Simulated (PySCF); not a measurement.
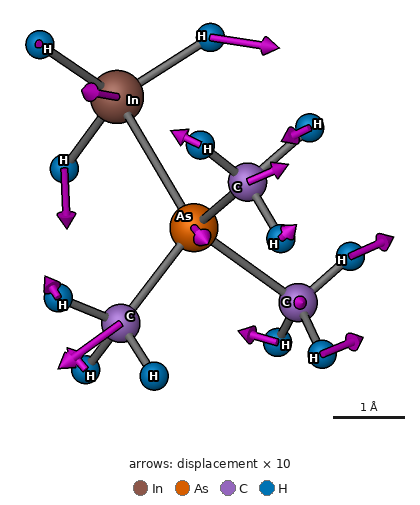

A relaxation of C$_{3}$H$_{12}$AsIn. The starting structure is drawn; purple arrows show the displacements, 10 times their true length. The two geometries are superimposed by the best rigid fit.

A ball-and-stick model, seen from a free direction.

The start comes from GFN2-xTB. Its atoms were then displaced at random by about 0.03 Å.

Computed with PBE0-D3(BJ)/def2-SVP geometry optimisation, gas phase in PySCF. 

Q: Describe the change and its energy.

A: The atom that moves furthest after the best rigid fit is a C atom (0.12 Å). By element the largest moves are C 0.12 Å, H 0.11 Å, In 0.09 Å, As 0.06 Å. Among the contacts that change: H–In 1.624 → 1.744 Å, C–H 1.195 → 1.099 Å, As–C 1.853 → 1.944 Å, H–In 1.829 → 1.744 Å. Among the angles between lasting bonds that change: As–C–H 119.3° → 111.0°, H–C–H 101.6° → 109.6°, H–C–H 102.9° → 109.7°. After 6 geometry steps the energy has fallen by 0.900 eV.

Time and hardware: the PBE0-D3(BJ)/def2-SVP geometry optimisation behind this (17 atoms in its input) took 1.7 min (wall time) on one thread of Arm Neoverse V1, with a peak memory of 0.66 GiB. The host was shared, so the time is rough.
